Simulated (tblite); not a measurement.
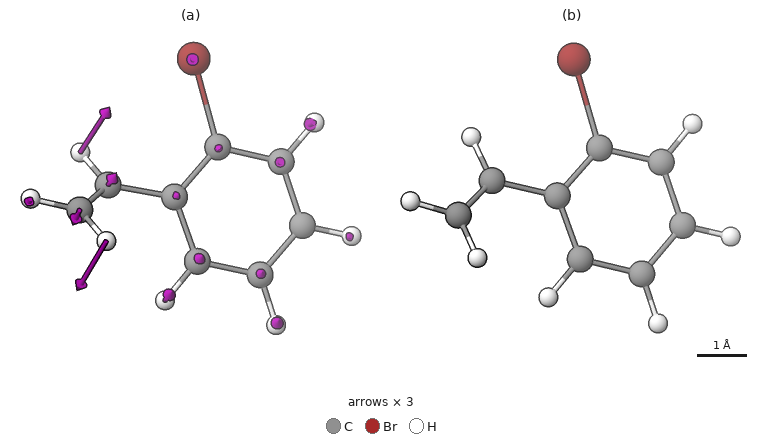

The structure of C$_{8}$H$_{7}$Br before (left) and after (right) a relaxation, at one scale. The purple arrows give the displacements, 3 times their true length.

The picture is a ball-and-stick view, seen at a tilt.

The calculation used tblite 0.8.0, GFN2-xTB geometry optimisation, gas phase. 

Describe what moved and what it gained.

The largest move after the best rigid fit is that of an H atom, 0.52 Å. By element the largest moves are H 0.52 Å, C 0.17 Å, Br 0.13 Å. Near-neighbour distances that change, for instance: C–C 1.407 → 1.383 Å, C–C 1.418 → 1.397 Å, C–H 1.101 → 1.082 Å, C–C 1.343 → 1.326 Å. Bond angles that change, for instance: C–C–C 119.3° → 121.3°. Among other motions, torsion angles change about C–C by about 25°. Over 70 geometry steps the energy falls by 2.76 kcal/mol.

Cost: the GFN2-xTB geometry optimisation behind this (16 atoms in its input) took 0.42 s on one thread of Arm Neoverse V2, with a peak memory of 0.18 GiB. The host was shared with other jobs.
